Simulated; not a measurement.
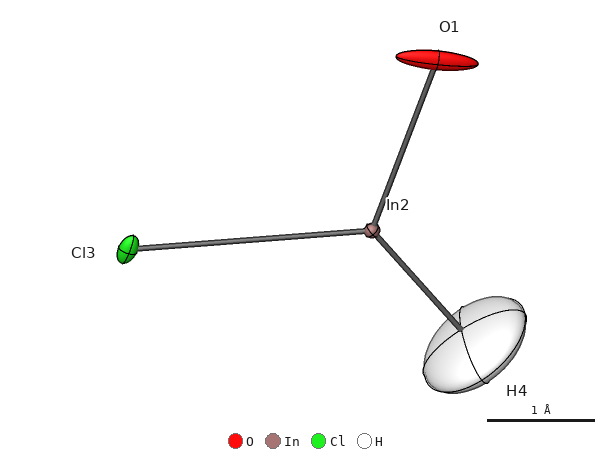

Displacement ellipsoids at the 50 % level, enlarged 1.5 times, from the internal vibrations of the free molecule (harmonic, no overall translation or rotation; no half-axis is drawn under 0.075 Å). The species is neutral and a spin doublet. Vibrations computed with UKS PBE0-D4/def2-TZVP, core potentials on In. Temperature: 400 K.

**Which atom moves most?**

H4, with U_eq = 0.0447 Å².

**Does H4 move more along its bond or across it?**

Across it: the root-mean-square amplitude is 0.097 Å along the bond and up to 0.254 Å across, since bending and torsion are softer than stretching.

Give the displacement parameters, one line for each set of equivalent atoms.

```csv
atom,U_eq (Å²),rms amplitudes (Å)
O1,0.0103,"0.012, 0.045, 0.170"
In2,0.00040,"0.005, 0.012, 0.032"
Cl3,0.0021,"0.004, 0.039, 0.069"
H4,0.0447,"0.097, 0.246, 0.254"
```

The PBE0-D4/def2-TZVP vibrational analysis behind this (4 atoms in its input) needed 62 s (wall time) on 2 threads of AMD EPYC 7R13. The host was shared, so the time is rough. The program was a development build.
